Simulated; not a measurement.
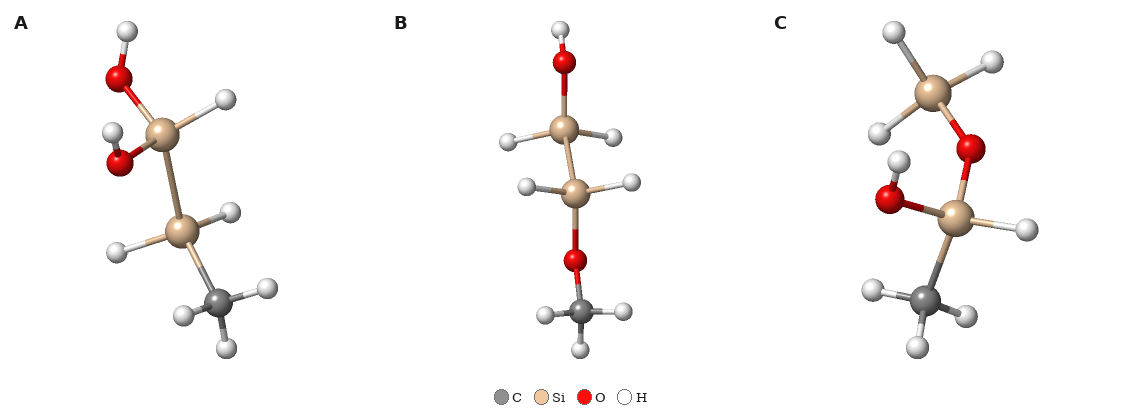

Figure made from data computed with an electronic-structure code.

**Which panel belongs to which SMILES?**
(1) CO[SiH2][SiH2]O
(2) C[Si@H](O)O[SiH3]
(3) C[SiH2][SiH](O)O

A is (3), B is (1), C is (2).

Time and hardware: 3 timed runs behind this (inputs of 13 atoms) took 13 to 52 s of wall time each, on one NVIDIA H100 GPU, with 2 threads of AMD EPYC 7R13. The hosts and some GPUs were shared, and the program was a development build.
